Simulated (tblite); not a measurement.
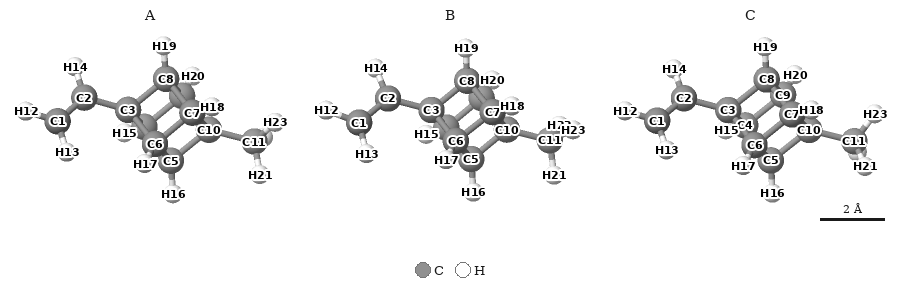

3 geometries from one relaxation of C₁₁H₁₂, in shuffled order. A ball-and-stick model, seen at a tilt.

Theory: GFN2-xTB geometry optimisation, gas phase (tblite 0.8.0). 

### Put them in the order of the run, from the start to the converged end.

B, A, C. They are steps 0, 42, 80, at +44.3 kcal/mol, +1.21 kcal/mol relative to the last. Over 80 geometry steps the energy falls by 44.3 kcal/mol. The atom that moves furthest after the best rigid fit is H21 (0.91 Å). By element the largest moves are H 0.91 Å, C 0.15 Å. Near-neighbour distances that change, for instance: C3–C6 1.442 → 1.549 Å, C3–C4 1.460 → 1.559 Å, C3–C8 1.459 → 1.554 Å, C4–C9 1.452 → 1.541 Å. Among the angles between lasting bonds that change: C1–C2–H14 114.1° → 120.5°, C3–C2–H14 120.3° → 114.7°, C2–C1–H12 118.9° → 122.0°. Among other motions, torsion angles change about C10–C11 by about 55°.

Time and hardware: the GFN2-xTB geometry optimisation behind this (23 atoms in its input) took 1.1 s of wall time on one thread of Arm Neoverse N1, with a peak memory of 0.18 GiB. The host was shared, so the time is rough.
